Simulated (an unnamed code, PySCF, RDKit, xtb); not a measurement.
# Solving C2H7BMgO, step by step

Task: start from the formula C2H7BMgO, draw up candidate structures, narrow them down in stages, and characterise the one that lies lowest at 600 K.

The funnel: GFN2-xTB relaxations, single points with a density functional, relaxations at PBE0-D3(BJ)/def2-SVP, harmonic vibrations, and a last energy at a higher level. All values are calculated.

4 further runs of the same task are left out: 4 set aside as unsound or not needed.

## 1. Candidates

All bonding patterns within simple valence rules are listed by program: one Lewis structure each, at most two rings and one unusual centre or charged pair. O–O, O–halogen and N–halogen bonds and N–N–N chains are not drawn. That gives 50 candidates.

c017 [BH2][Mg][C@H](C)O; c019 [BH2][Mg][CH2]CO; c148 BCO[CH2][MgH]; c204 [CH3][Mg][B](C)O; c245 [BH2][Mg][CH2]OC; c256 CCO[BH][MgH]; c275 BCC[O][MgH]; c294 BOC[CH2][MgH]; c343 CB[C@H](O)[MgH]; c366 BC[C@H](O)[MgH]; c371 B[O][Mg][CH2]C; c376 CB[CH2][Mg][OH]; c396 CCB[O][MgH]; c423 B[C@H]([MgH])OC; c437 B[C@H](C)[Mg][OH]; c438 C[C@H]([MgH])BO; c449 C[B](C)[Mg][OH]; c532 B[C@H]([MgH])CO; c563 BC[O][Mg][CH3]; c572 CC[B](O)[MgH]; c580 CC[BH][Mg][OH]; c587 [CH3][Mg][BH]CO; c589 C[B]([MgH])CO; c651 B[CH2][Mg][O]C; c660 OBC[CH2][MgH]; c666 B[CH2][Mg][CH2]O; c667 B[C@H](O)[CH2][MgH]; c669 BO[CH2][Mg][CH3]; c684 CO[B](C)[MgH]; c724 CB(C)[O][MgH]; c730 OCB[CH2][MgH]; c740 [BH2][Mg][O]CC; c761 B[C@H](C)[O][MgH]; c791 COC[BH][MgH]; c796 OCC[BH][MgH]; c806 CBO[CH2][MgH]; c812 CBC[O][MgH]; c817 C[CH2][Mg][BH]O; c819 BC[CH2][Mg][OH]; c830 B[C@H](O)[Mg][CH3]; and 10 more.

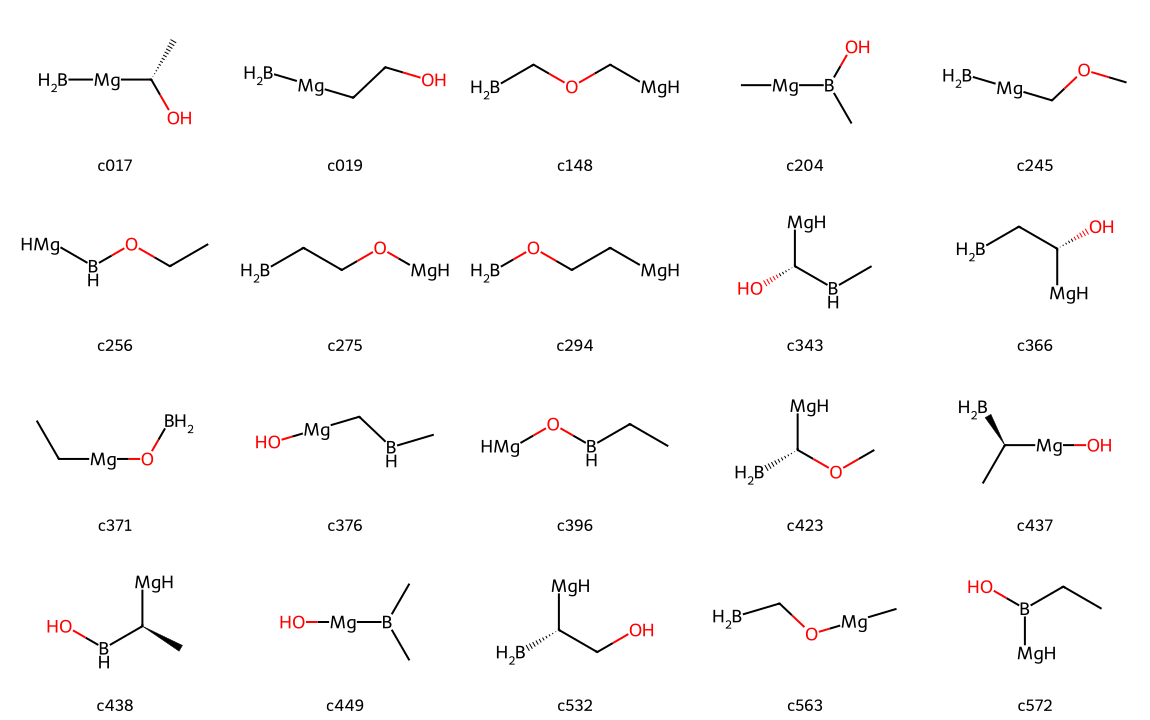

Structural formulas of the candidates (the first 20).

Candidates are built by distance geometry, with a force field where one applies, in up to four conformers (letters a to d). 1 start with atoms placed at random is added, to find patterns that the rules miss.

## 2. Search with GFN2-xTB

All 85 starts are relaxed the same way. One of them, c580a (enumerated, embedded by distance geometry and UFF), in full:

start.xyz

```xyz
12
c580a
C      0.578605    -0.583312     0.266434
C      1.113806    -0.181542    -1.106544
B     -0.051425    -0.131529    -2.120991
Mg    -1.261174    -2.004932    -2.578569
O     -2.364185    -3.604914    -2.962119
H      0.123394    -1.597126     0.218862
H      1.426962    -0.622509     0.987757
H     -0.170610     0.153717     0.608354
H      1.869388    -0.942503    -1.426409
H      1.609367     0.808008    -1.066567
H     -0.287012     0.876640    -2.719829
H     -2.243199    -4.181883    -2.141896
```

Run with:

```console
$ xtb start.xyz --gfn 2 --opt
```

What it wrote, shortened:

```text
* xtb version 6.7.1
[...]
          :  # basis functions                  33          :
[...]
          :  # electrons                        26          :
[...]
          :  Hamiltonian                  GFN2-xTB          :
[...]
          :  net charge                          0          :
          :  unpaired electrons                  0          :
[...]
   *** convergence criteria satisfied after 19 iterations ***
[...]
   *** GEOMETRY OPTIMIZATION CONVERGED AFTER 39 ITERATIONS ***
[...]
   *** convergence criteria satisfied after 3 iterations ***
[...]
         ::                     SUMMARY                     ::
         :::::::::::::::::::::::::::::::::::::::::::::::::::::
         :: total energy             -13.686742152889 Eh    ::
         :: gradient norm              0.001156967869 Eh/a0 ::
         :: HOMO-LUMO gap              2.642075727634 eV    ::
         ::.................................................::
         :: SCC energy               -13.841001729498 Eh    ::
         :: -> isotropic ES            0.104447332022 Eh    ::
         :: -> anisotropic ES          0.004206634187 Eh    ::
         :: -> anisotropic XC          0.001601024552 Eh    ::
         :: -> dispersion             -0.005362717116 Eh    ::
         :: repulsion energy           0.154259576609 Eh    ::
         :: add. restraining           0.000000000000 Eh    ::
         :: total charge               0.000000000000 e     ::
         :::::::::::::::::::::::::::::::::::::::::::::::::::::
[...]
        13        2.0000           -0.3557278              -9.6798 (HOMO)
        14                         -0.2586333              -7.0378 (LUMO)
[...]
          | TOTAL ENERGY              -13.686742152889 Eh   |
          | GRADIENT NORM               0.001156967869 Eh/α |
          | HOMO-LUMO GAP               2.642075727634 eV   |
           -------------------------------------------------
[...]
```

Hardware: 2 threads of Intel Xeon at 2.50GHz (Skylake/Cascade Lake), shared host.

## 3. Distinct minima at GFN2-xTB

85 of the 85 relaxations converged; 18 ended on a minimum already found. 67 distinct structures remain, the lowest 22 here:

| label | start | SMILES after | spin | energy (kcal/mol) | note |
| --- | --- | --- | --- | --- | --- |
| c396b | drawn | CCB[O][MgH] | singlet | 0.0 |  |
| c724a | drawn | CB(C)[O][MgH] | singlet | 3.5 |  |
| c371a | drawn | B[O][Mg][CH2]C | singlet | 24.6 |  |
| c965a | drawn | CB[O][Mg][CH3] | singlet | 25.9 |  |
| c294a | drawn | [BH2][O]1[CH2][CH2][MgH]1 ‡ | singlet | 27.4 | bonds changed |
| c812b | drawn | [CH2]1[O]2[MgH]3[CH3][BH]123 ‡ | singlet | 28.6 | bonds changed |
| c438a | drawn | [CH3][CH]1[BH]2[OH][MgH]21 ‡ | singlet | 30.9 | bonds changed |
| c887b | drawn | [CH3][B]12[CH2][MgH]1[OH]2 ‡ | singlet | 31.9 | bonds changed |
| c975b | drawn | [CH3][O]1[BH]2[CH2][MgH]21 ‡ | singlet | 32.7 | bonds changed |
| c975a | drawn | [CH3][O]1[BH]2[CH2][MgH]21 ‡ | singlet | 33.6 | bonds changed |
| c837a | drawn | [BH2][O]1[MgH][CH]1[CH3] ‡ | singlet | 34.2 | bonds changed |
| c660a | drawn | [BH]1[CH2][CH2][MgH][OH]1 ‡ | singlet | 39.7 | bonds changed |
| c806a | drawn | [CH3][BH][O]1[CH2][MgH]1 ‡ | singlet | 40.8 | bonds changed |
| c275a | drawn | BCC[O][MgH] | singlet | 42.7 |  |
| c275b | drawn | BCC[O][MgH] | singlet | 43.0 |  |
| c437a | drawn | [CH3][CH]1[BH2][Mg]1[OH] ‡ | singlet | 44.2 | bonds changed |
| c812a | drawn | CBC[O][MgH] | singlet | 44.8 |  |
| c761a | drawn | B[C@H](C)[O][MgH] | singlet | 44.9 |  |
| c256a | drawn | [CH3][CH2][O]1[BH][MgH]1 ‡ | singlet | 47.0 | bonds changed |
| c376b | drawn | [CH3][BH]1[CH2][Mg]1[OH] ‡ | singlet | 47.9 | bonds changed |
| c572a | drawn | [CH3][CH2][B]1[OH][MgH]1 ‡ | singlet | 48.7 | bonds changed |
| c572b | drawn | [CH3][CH2][B]1[OH][MgH]1 ‡ | singlet | 49.4 | bonds changed |

‡ marks the bonded skeleton alone, with all bonds drawn single: no Lewis structure was assigned that passes a check against the bond lengths.

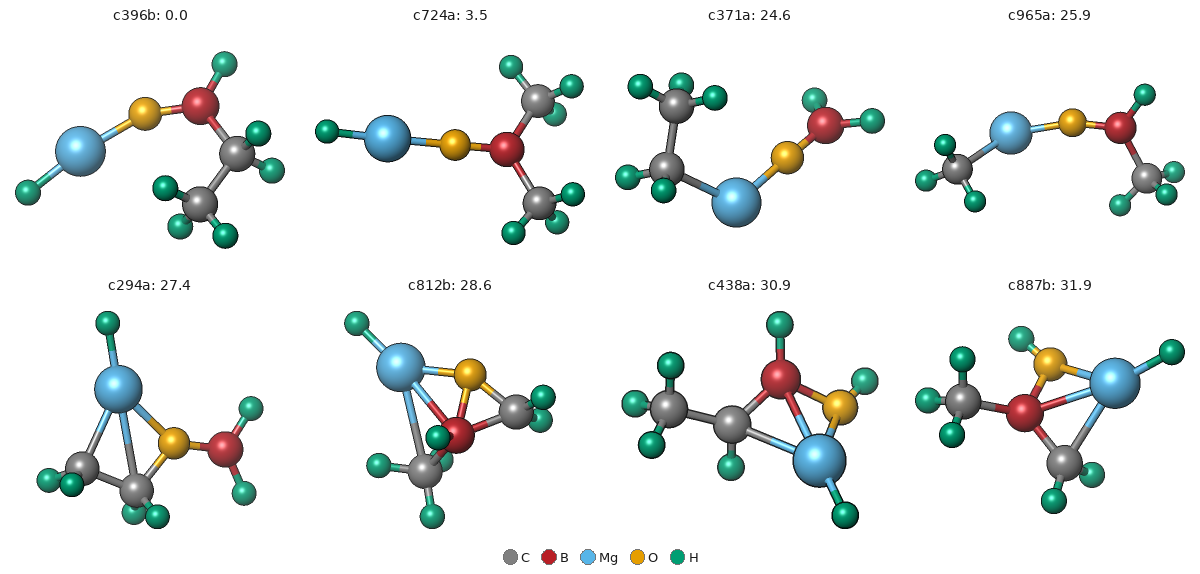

The 8 lowest minima that did not fall apart, with their GFN2-xTB energies in kcal/mol.

## 4. Screening with a density functional

A choice of the minima (the low ones first, few conformers of a pattern, up to a cap) and the lowest that fell apart get a single point at r2SCAN-D4/def2-SVP on the tight-binding geometry, and one at HF/STO-3G for comparison. The lowest singlets are also tried as triplets at the same geometry (label ending in t). The first, c396b:

input.yaml

```yaml
crystal:
  periodic: [false, false, false]
  atoms:
    - {symbol: C, position_ang: [0.736984, -0.995928, 0.807993]}
    - {symbol: C, position_ang: [-0.243181, 0.175138, 0.803321]}
    - {symbol: B, position_ang: [-1.755902, -0.275000, 0.458388]}
    - {symbol: Mg, position_ang: [-1.597209, -3.201890, 0.007907]}
    - {symbol: O, position_ang: [-2.017090, -1.527634, 0.201599]}
    - {symbol: H, position_ang: [0.421850, -1.747532, 1.545581]}
    - {symbol: H, position_ang: [1.748142, -0.677611, 1.056627]}
    - {symbol: H, position_ang: [0.758707, -1.472407, -0.181868]}
    - {symbol: H, position_ang: [-0.217588, 0.668182, 1.778137]}
    - {symbol: H, position_ang: [0.093030, 0.919633, 0.077633]}
    - {symbol: H, position_ang: [-2.618537, 0.547528, 0.442301]}
    - {symbol: H, position_ang: [-1.036083, -4.620571, -0.253289]}
basis:
  gaussian: {orbitals: def2-SVP}
scf: {lower_state_search: off}
magnetization: {spin_polarized: false}
hamiltonian: {xc: r2scan, dispersion: d4}
```

Run with:

```console
$ dft run input.yaml --threads 2 --pin off --max-ram 4350MiB --events-out events.jsonl --progress --plain --runs-dir runs
```

What it wrote, shortened:

```text
Warning: RAYON_NUM_THREADS=2 ignored (pool sized by the plan → 2); use --threads N
Functional definition: r2SCAN
  name "r2SCAN"
[...]
1198 factors; their error is unknown
[...]
mean field -10348.56915267 eV, -380.3029018486 hartree, gradient 2.5e-6 eV, S^2 0.000000; 0 other end points of the search recorded, 0 dependent functions left out
reference -10348.56916870 eV, -380.3029024378 hartree; 22, 22 occupied and 87, 87 virtual orbitals, 1198 factors
Total energy: -10348.62850211 eV, -380.3050829004 hartree
Checks for a lower state left out: stability, starts, cluster_reference, orbital_swaps, neighbouring_geometries, increment
```

Run time: 4.5 s. Hardware: 2 threads of Intel Xeon at 2.50GHz (Skylake/Cascade Lake), shared host.

Relative energies in kcal/mol, each column from its lowest structure that stays in one piece:

```
 label          SMILES     spin  GFN2-xTB  HF/STO-3G  r2SCAN-D4/def2-SVP
 c724a   CB(C)[O][MgH]  singlet       3.5        0.0                 0.0
 c965a  CB[O][Mg][CH3]  singlet      25.9        8.3                12.6
 c396b     CCB[O][MgH]  singlet       0.0        8.9                13.1
 c371a  B[O][Mg][CH2]C  singlet      24.6       26.0                30.4
c965at  CB[O][Mg][CH3]  triplet         –          –                85.8
c724at   CB(C)[O][MgH]  triplet         –          –               114.0
c396bt     CCB[O][MgH]  triplet         –          –               124.0
```

## 5. Third filter: density-functional geometries

3 candidates are relaxed at PBE0-D3(BJ)/def2-SVP (chosen among the lowest in one piece). The first, c724a:

input.yaml

```yaml
crystal:
  periodic: [false, false, false]
  atoms:
    - {symbol: C, position_ang: [-0.315664, -1.368786, -2.541309]}
    - {symbol: C, position_ang: [-1.238692, 1.242496, -2.408196]}
    - {symbol: B, position_ang: [-0.544542, -0.020468, -1.699309]}
    - {symbol: Mg, position_ang: [0.329846, 0.156238, 1.203529]}
    - {symbol: O, position_ang: [-0.165998, 0.050421, -0.439987]}
    - {symbol: H, position_ang: [0.320159, -1.189653, -3.405540]}
    - {symbol: H, position_ang: [0.153180, -2.146833, -1.936768]}
    - {symbol: H, position_ang: [-1.255662, -1.761859, -2.921906]}
    - {symbol: H, position_ang: [-2.236498, 0.996768, -2.762825]}
    - {symbol: H, position_ang: [-1.324940, 2.089200, -1.725768]}
    - {symbol: H, position_ang: [-0.671325, 1.570091, -3.275853]}
    - {symbol: H, position_ang: [0.789092, 0.284062, 2.674638]}
basis:
  gaussian: {orbitals: def2-SVP}
magnetization: {spin_polarized: false, initial_magnetization: 0}
hamiltonian: {xc: pbe0, dispersion: d3bj}
scf: {lower_state_search: off}
relax: {f_tol: 0.003}
```

Run with:

```console
$ dft run input.yaml --threads 2 --pin off --max-ram 4350MiB --events-out events.jsonl --progress --plain --runs-dir runs
```

What it wrote, shortened:

```text
Warning: RAYON_NUM_THREADS=2 ignored (pool sized by the plan → 2); use --threads N
[...]
Functional definition: PBE0
  name "PBE0"
[...]
1170 factors; integrals over basis functions are off by at most 4.1e-4 eV
[...]
mean field -10344.03426378 eV, -380.1362477558 hartree, gradient 4.5e-6 eV, S^2 0.000000; 0 other end points of the search recorded, 0 dependent functions left out
[...]
Atom 8 at    -2.358948     1.013378    -2.470541 Å, force     0.001657     0.000278     0.000088 eV/Å
Atom 9 at    -1.137707     2.164892    -1.884051 Å, force    -0.000075    -0.000435    -0.000436 eV/Å
Atom 10 at    -0.957106     1.358677    -3.476738 Å, force    -0.000356    -0.000041     0.001411 eV/Å
Atom 11 at     0.849203     0.262880     2.889861 Å, force    -0.000104     0.000002     0.000080 eV/Å
Dipole moment:     0.073977     0.014219     0.243586 e Å
Checks for a lower state left out: stability, starts, cluster_reference, orbital_swaps, neighbouring_geometries, increment
```

Wall time 3.3 min (2 threads of Intel Xeon at 2.50GHz (Skylake/Cascade Lake), shared host).

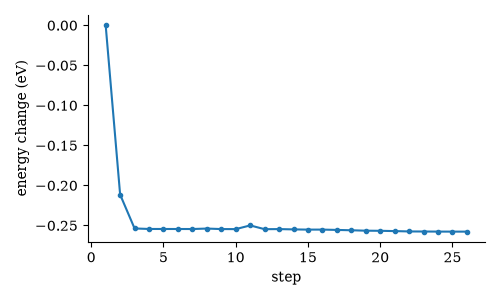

Energy along the run, all evaluated steps.

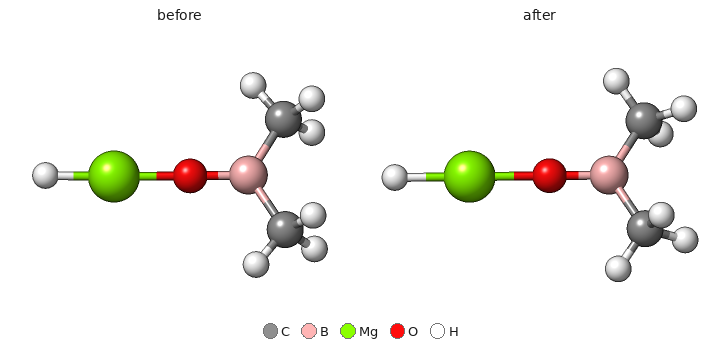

Before and after, at one scale.

After the run. Bond lengths: C1–B3 1.590 Å, C2–B3 1.590 Å, B3–O5 1.344 Å, Mg4–O5 1.807 Å, C1–H6 1.106 Å, C1–H7 1.101 Å, C1–H8 1.102 Å, C2–H9 1.106 Å, C2–H10 1.101 Å, C2–H11 1.102 Å, Mg4–H12 1.687 Å. Some angles: C1–B3–C2 119.4°, C1–B3–O5 120.3°, C2–B3–O5 120.3°, B3–O5–Mg4 179.8°, B3–C1–H6 108.5°, B3–C1–H7 113.2°, B3–C1–H8 112.7°, B3–C2–H9 108.5°, B3–C2–H10 113.2°, B3–C2–H11 112.7°.

## 6. After refinement

| label | spin | r2SCAN-D4/def2-SVP (kcal/mol) | PBE0-D3(BJ)/def2-SVP, relaxed (kcal/mol) | time |
| --- | --- | --- | --- | --- |
| c724a | singlet | 0.0 | 0.0 | 3.3 min |
| c965a | singlet | 12.6 | 5.5 | 2.5 min |
| c396b | singlet | 13.1 | 10.9 | 1.9 min |

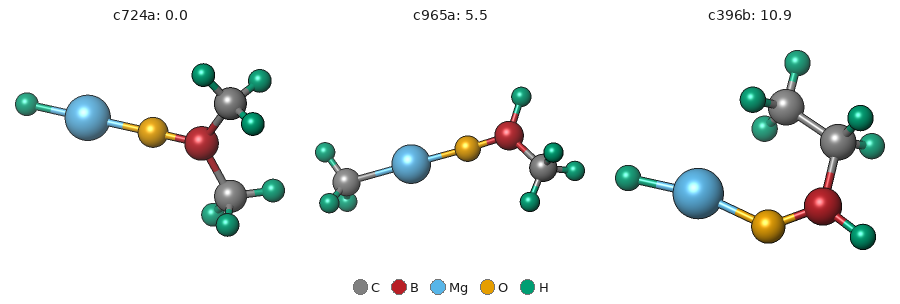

The relaxed structures, with energies at PBE0-D3(BJ)/def2-SVP in kcal/mol.

## 7. Are they minima? Harmonic frequencies

The lowest few in one piece go on as finalists. Harmonic vibrations at PBE0-D3(BJ)/def2-SVP test each finalist and give the zero-point energy and the thermal terms. The first, c724a:

input.yaml

```yaml
crystal:
  periodic: [false, false, false]
  atoms:
    - symbol: C
      position_ang: [-0.295716, -1.343492, -2.567030]
    - symbol: C
      position_ang: [-1.273102, 1.218515, -2.429974]
    - symbol: B
      position_ang: [-0.553202, -0.015262, -1.732162]
    - symbol: Mg
      position_ang: [0.359101, 0.166407, 1.278462]
    - symbol: O
      position_ang: [-0.165892, 0.063899, -0.447327]
    - symbol: H
      position_ang: [0.578054, -1.180259, -3.224786]
    - symbol: H
      position_ang: [-0.072812, -2.216837, -1.934887]
    - symbol: H
      position_ang: [-1.132916, -1.591121, -3.240121]
    - symbol: H
      position_ang: [-2.358948, 1.013378, -2.470541]
    - symbol: H
      position_ang: [-1.137707, 2.164892, -1.884051]
    - symbol: H
      position_ang: [-0.957106, 1.358677, -3.476738]
    - symbol: H
      position_ang: [0.849203, 0.262880, 2.889861]
basis:
  gaussian:
    orbitals: def2-SVP
hamiltonian:
  xc: pbe0
  dispersion: d3bj
scf:
  lower_state_search: off
phonons: {}
```

Run with:

```console
$ dft run input.yaml --threads 2 --pin off --max-ram 4350MiB --events-out events.jsonl --progress --plain --runs-dir runs
```

What it wrote, shortened:

```text
Warning: RAYON_NUM_THREADS=2 ignored (pool sized by the plan → 2); use --threads N
[... 2 set-up lines as earlier in the session ...]
[...]
1171 factors; integrals over basis functions are off by at most 3.4e-4 eV
[...]
mean field -10344.29485060 eV, -380.1458241448 hartree, gradient 7.3e-6 eV, S^2 0.000000; 0 other end points of the search recorded, 0 dependent functions left out
[...]
Atom 11 at     0.849203     0.262880     2.889861 Å, force    -0.000103     0.000003     0.000085 eV/Å
Dipole moment:     0.073976     0.014220     0.243585 e Å
Vibrations: 48.08 63.32 94.21 96.46 276.59 330.57 345.34 397.27 421.65 524.87 687.63 777.71 786.19 947.12 954.14 1121.20 1284.75 1319.36 1403.41 1424.40 1431.43 1443.65 1479.89 1662.48 3035.82 3038.57 3118.49 3120.95 3151.28 3152.43 cm⁻¹, zero-point energy 2.351935 eV
Checks for a lower state left out: stability, starts, cluster_reference, orbital_swaps, neighbouring_geometries, increment
```

Wall time 5.9 min (2 threads of Intel Xeon at 2.50GHz (Skylake/Cascade Lake), shared host).

## 8. Zero-point energy and free-energy terms

At 600 K and 1 atm, ideal gas, rigid rotor and harmonic oscillator:

```csv
label,SMILES,spin,point group,lowest mode (cm⁻¹),zero-point (kcal/mol),G − E (kcal/mol)
c724a,CB(C)[O][MgH],singlet,C2,48,54.2,2.1
c965a,CB[O][Mg][CH3],singlet,C1,4i,55.0,3.2
c396b,CCB[O][MgH],singlet,Cs,102,54.9,7.0
```

Chiral structures get −RT ln 2 for their mirror image.

c965a keeps an imaginary mode, a small one that points to a nearly free motion; the harmonic terms are rough for it.

## 9. Energies at the top level

Single points at CCSD(T)/def2-SVP + MP2/def2-TZVPP - MP2/def2-SVP on the refined geometries decide the order.

c724a, CCSD(T)/def2-SVP:

input.yaml

```yaml
crystal:
  periodic: [false, false, false]
  atoms:
    - {symbol: C, position_ang: [-0.295716, -1.343492, -2.567030]}
    - {symbol: C, position_ang: [-1.273102, 1.218515, -2.429974]}
    - {symbol: B, position_ang: [-0.553202, -0.015262, -1.732162]}
    - {symbol: Mg, position_ang: [0.359101, 0.166407, 1.278462]}
    - {symbol: O, position_ang: [-0.165892, 0.063899, -0.447327]}
    - {symbol: H, position_ang: [0.578054, -1.180259, -3.224786]}
    - {symbol: H, position_ang: [-0.072812, -2.216837, -1.934887]}
    - {symbol: H, position_ang: [-1.132916, -1.591121, -3.240121]}
    - {symbol: H, position_ang: [-2.358948, 1.013378, -2.470541]}
    - {symbol: H, position_ang: [-1.137707, 2.164892, -1.884051]}
    - {symbol: H, position_ang: [-0.957106, 1.358677, -3.476738]}
    - {symbol: H, position_ang: [0.849203, 0.262880, 2.889861]}
basis:
  gaussian: {orbitals: def2-SVP}
total_charge: 0
correlation: {method: ccsd_t, frozen_orbitals: {B: 1, Mg: 1, O: 1, H: 0, C: 1}}
```

Run with:

```console
$ dft run input.yaml --threads 2 --pin off --max-ram 4350MiB --events-out events.jsonl --progress --plain --runs-dir runs
```

What it wrote, shortened:

```text
Warning: RAYON_NUM_THREADS=2 ignored (pool sized by the plan → 2); use --threads N
Functional definition: HF
  name "HF"
[...]
1076 factors; integrals over basis functions are off by at most 1.3e-3 eV
[...]
mean field -10309.49430694 eV, -378.8669277538 hartree, gradient 1.8e-6 eV, S^2 0.000000; 0 other end points of the search recorded, 0 dependent functions left out
5 core orbitals not correlated: weight in the atoms' cores, before any rotation towards them, 1.000 or more for the frozen orbitals, at most 0.000 for the correlated occupied ones
reference -10309.49430694 eV, -378.8669277538 hartree; 17, 17 occupied and 87, 87 virtual orbitals, 1076 factors
second order -16.26102556 eV of doubles, -0.00000000 eV of singles
cycle   1  -17.02580965 eV  change   -7.6e-1 eV  update   1.0e-1
[...]
cycle   9  -17.60144368 eV  change   -1.7e-5 eV  update   2.9e-5
perturbative correction -0.46675504 eV, -0.0171529312 hartree
Total energy: -10327.56250566 eV, -379.5309218097 hartree
```

Wall time 24 s (2 threads of Intel Xeon at 2.50GHz (Skylake/Cascade Lake), shared host); peak memory 0.61 GiB.

## 10. c724a at MP2/def2-TZVPP

input.yaml, as its differences from that of step 9:

```diff
@@ -16,4 +16,6 @@
 basis:
-  gaussian: {orbitals: def2-SVP}
-total_charge: 0
-correlation: {method: ccsd_t, frozen_orbitals: {B: 1, Mg: 1, O: 1, H: 0, C: 1}}
+  gaussian:
+    orbitals: def2-TZVPP
+correlation:
+  method: mp2
+  frozen_orbitals: {B: 1, Mg: 1, O: 1, H: 0, C: 1}
```

Run with:

```console
$ dft run input.yaml --threads 2 --pin off --max-ram 4350MiB --events-out events.jsonl --progress --plain --runs-dir runs
```

What it wrote, shortened:

```text
Warning: RAYON_NUM_THREADS=2 ignored (pool sized by the plan → 2); use --threads N
[... 2 set-up lines as earlier in the session ...]
[...]
1574 factors; integrals over basis functions are off by at most 1.3e-3 eV
[...]
mean field -10316.95167407 eV, -379.1409809412 hartree, gradient 1.1e-6 eV, S^2 0.000000; 0 other end points of the search recorded, 0 dependent functions left out
5 core orbitals not correlated: weight in the atoms' cores, before any rotation towards them, 1.000 or more for the frozen orbitals, at most 0.000 for the correlated occupied ones
reference -10316.95167407 eV, -379.1409809412 hartree; 17, 17 occupied and 232, 232 virtual orbitals, 1574 factors
second order -24.35948475 eV of doubles, -0.00000000 eV of singles
Total energy: -10341.31115883 eV, -380.0361754944 hartree
```

Run time: 14 s. Hardware: 2 threads of Intel Xeon at 2.50GHz (Skylake/Cascade Lake), shared host; peak memory 0.62 GiB.

(Continued in part 2 of 2.)
